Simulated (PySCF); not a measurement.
C$_{6}$H$_{8}$, triplet, SMILES `[CH2]C(=C)C([CH2])=C`.

Computed with PySCF, HF/cc-pVDZ, geometry: GFN2-xTB. No frequency check shows the geometry to be a minimum. The stability of the open-shell solution wasn't checked. GFN2-xTB doesn't know the spin state, so this open-shell geometry is rough.

Cartesian coordinates (Å):

```
C1       1.4079    1.0916    0.5161
C2       0.7452   -0.0001    0.0000
C3       1.4079   -1.0916   -0.5162
C4      -0.7452    0.0001    0.0000
C5      -1.4079   -1.0916    0.5161
C6      -1.4079    1.0916   -0.5162
H7       2.4825    1.1248    0.5410
H8       0.8735    1.9284    0.9269
H9       0.8736   -1.9284   -0.9269
H10      2.4826   -1.1247   -0.5410
H11     -0.8735   -1.9284    0.9269
H12     -2.4825   -1.1248    0.5410
H13     -0.8736    1.9284   -0.9269
H14     -2.4826    1.1247   -0.5410
```

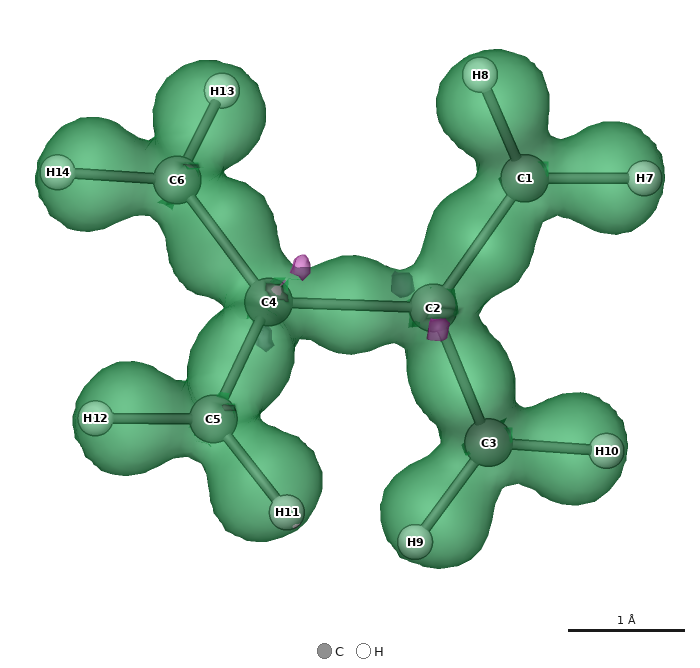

Deformation density (molecule less spherical, spin-averaged free atoms at the same positions), surfaces at ±0.15 e/Å³; green: gain, purple: loss.

**Describe the bonding that the map shows.**

C2–C3, C4–C6, C1–C2 and C4–C5: +0.70 e/Å³ at the bond critical point (bond length 1.38 Å, Mayer order 1.4). C1–H8, C3–H9, C5–H11 and C6–H13: +0.70 e/Å³ at the bond critical point (bond length 1.07 Å, Mayer order 1.0). C1–H7, C5–H12, C3–H10 and C6–H14: +0.69 e/Å³ at the bond critical point (bond length 1.07 Å, Mayer order 1.0). C2–C4: +0.59 e/Å³ at the bond critical point (bond length 1.49 Å, Mayer order 1.0). In all, 3.2 electrons gather in the regions of gain relative to the promolecule.

Run time: the PySCF run behind this (14 atoms in its input) took 1.8 s on one thread of Intel Xeon 6975P-C (Granite Rapids). The host was shared with other jobs, which can slow a run.
